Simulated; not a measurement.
# Layer-resolved density of states of two layers of 1T-GeBr₂

The density of states of two layers of 1T-GeBr₂, projected onto the atoms of each layer (PBE-D4, 24 × 24 k-points in the plane). Symbols along the top name the layers, the dashed line is the valence edge. The brightest or darkest 1 % of values share one colour.

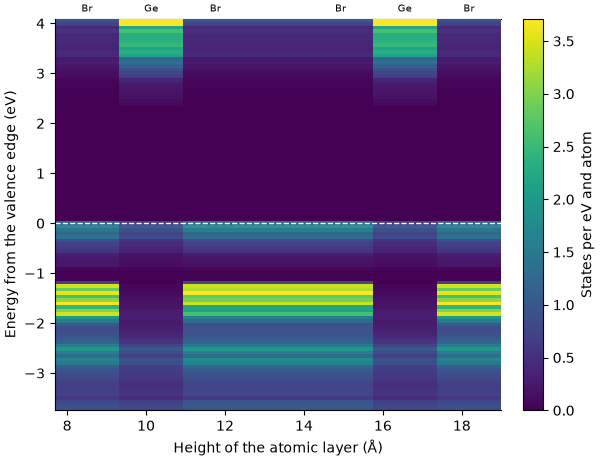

On this mesh of k-points the gap is 2.30 eV, and no layer has states in it. In the top 1 eV of the valence band the Br layers at 8.5, 11.8, 14.9 and 18.2 Å have the most states per atom (0.72 per eV), in the lowest 1 eV of the conduction band the Ge layers at 10.1 and 16.6 Å (0.52). Only some of the empty bands were computed, so the map stops below the last of them and may lack states near its top. Whether such a sheet can be made isn't tested here.

Run time: 24 s on 4 threads of Arm Neoverse V2, shared host (SCF and DOS, PBE-D4, GeBr2, 6 atoms, k-mesh 24×24×1, cutoff 420 eV).
